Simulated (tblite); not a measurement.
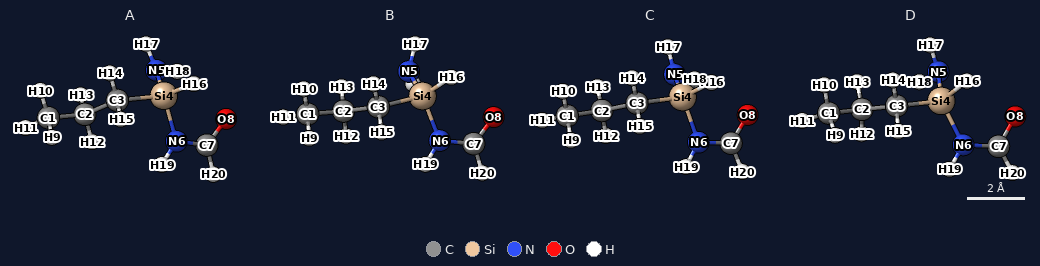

4 geometries from one relaxation of C4H12N2OSi, in shuffled order. Style: ball-and-stick. Shown from a free direction.

These are results of tblite 0.8.0, GFN2-xTB geometry optimisation, gas phase, not measurements. 

**Put them in the order of the run, from the start to the converged end.**

D, B, C, A. They are steps 0, 41, 63, 184, at +121.7 kJ/mol, +14.1 kJ/mol, +3.27 kJ/mol relative to the last. Over 184 geometry steps the energy falls by 121.7 kJ/mol. The atom that moves furthest after the best rigid fit is H18 (1.40 Å). Largest moves by element: H 1.40 Å, C 0.43 Å, O 0.36 Å, N 0.28 Å, Si 0.23 Å. Among the contacts that change: N6–C7 1.436 → 1.337 Å, C7–O8 1.272 → 1.208 Å, C3–Si4 1.838 → 1.898 Å, Si4–N5 1.774 → 1.718 Å. Bond angles that change, for instance: Si4–N5–H17 105.6° → 119.6°, N5–Si4–H16 105.6° → 118.9°, H12–C2–H13 114.9° → 107.4°. Among other motions, groups turn about C3–Si4 by about 20°. The run took 0.91 s on 1 thread of AMD EPYC 9B45, on a shared host.
